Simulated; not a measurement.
Si2H4: single-point calculation

System: Si2H4.
Method: CCSD(T)/def2-SVP, RHF.

The geometry was optimised with B3LYP/def2-SVP.

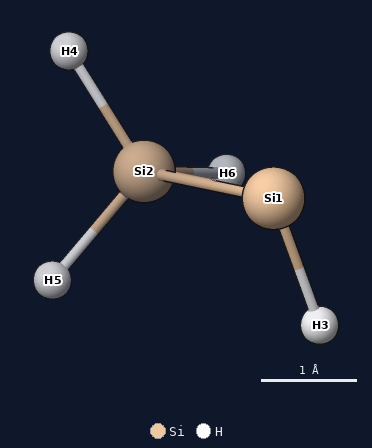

The structure (ball-and-stick view, seen at a tilt; atoms are numbered from 1 in the order of the input). Bond lengths as drawn: H–Si 1.49 to 1.53 Å and Si–Si 2.41 Å.

Results in brief:

- outcome: converged
- total energy: −580.169316 hartree
- SCF energy: −579.930940 hartree
- MP2 energy: −580.115673 hartree
- CCSD energy: −580.163277 hartree
- correlation energy: −0.238376 hartree
- (T) correction: −0.006039 hartree
- basis functions: 56
- T1 diagnostic: 0.014
- SCF solution under orbital rotations: stable within restricted orbitals
- hardware: 1 thread of Arm Neoverse V2, 24 GiB of memory available, shared host
- wall time: 0.52 s
- peak memory: 0.11 GiB

Input file:
```yaml
basis:
  gaussian:
    orbitals: def2-SVP
crystal:
  periodic: [false, false, false]
  atoms:
    - {symbol: Si, position_ang: [0.596833, -0.135664, -0.880325]}
    - {symbol: Si, position_ang: [0.972301, -0.999247, 1.338299]}
    - {symbol: H, position_ang: [1.954736, 0.571813, -0.791183]}
    - {symbol: H, position_ang: [-0.129383, -1.867884, 1.853086]}
    - {symbol: H, position_ang: [1.138215, 0.145331, 2.293212]}
    - {symbol: H, position_ang: [2.238299, -1.802750, 1.358211]}
correlation:
  method: ccsd_t
  frozen_orbitals: {H: 0, Si: 5}
scf:
  omitted_lower_state_checks: [cluster_reference, increment]
```

Launch command:
```bash
dft run molecule.yaml --threads 1 --pin off --max-ram 3480MiB --events-out events.jsonl --progress --plain --runs-dir runs
```

Log:
```
Functional definition: HF
  name "HF"
  exchange = exact_x
  correlation = 0
these checks for a lower state are left out or cut short: cluster_reference, increment
541 factors; integrals over basis functions are off by at most 1.1e-3 eV
mean field evaluation 1: about -15779.8776 eV, gradient 1.1e1 eV
mean field evaluation 2: about -15779.8779 eV, gradient 1.1e1 eV
mean field evaluation 4: about -15780.7187 eV, gradient 8.0e-1 eV
mean field evaluation 8: about -15780.7248 eV, gradient 1.1e-5 eV
mean field -15780.72481083 eV, -579.9309402385 hartree, gradient 9.7e-7 eV, S^2 0.000000; 0 other end points of the search recorded, 0 dependent functions left out; unrestricted orbitals would lower it
10 core orbitals not correlated: weight in the atoms' cores, before any rotation towards them, 1.000 or more for the frozen orbitals, at most 0.000 for the correlated occupied ones
reference -15780.72481083 eV, -579.9309402385 hartree; 6, 6 occupied and 40, 40 virtual orbitals, 541 factors
second order -5.02684333 eV of doubles, -0.00000000 eV of singles
cycle   1  -5.93912933 eV  change   -9.1e-1 eV  update   8.0e-2
cycle   2  -6.30433610 eV  change   -3.7e-1 eV  update   3.2e-2
cycle   3  -6.32391547 eV  change   -2.0e-2 eV  update   1.0e-2
cycle   4  -6.32208715 eV  change    1.8e-3 eV  update   4.2e-3
cycle   5  -6.32203767 eV  change    4.9e-5 eV  update   1.6e-3
cycle   6  -6.32209103 eV  change   -5.3e-5 eV  update   6.3e-4
cycle   7  -6.32214275 eV  change   -5.2e-5 eV  update   2.6e-4
cycle   8  -6.32222732 eV  change   -8.5e-5 eV  update   9.0e-5
cycle   9  -6.32220835 eV  change    1.9e-5 eV  update   3.1e-5
cycle  10  -6.32220164 eV  change    6.7e-6 eV  update   1.1e-5
perturbative correction -0.16433313 eV, -0.0060391311 hartree
Total energy: -15787.21134560 eV, -580.1693159947 hartree
Checks for a lower state left out: cluster_reference, increment
```
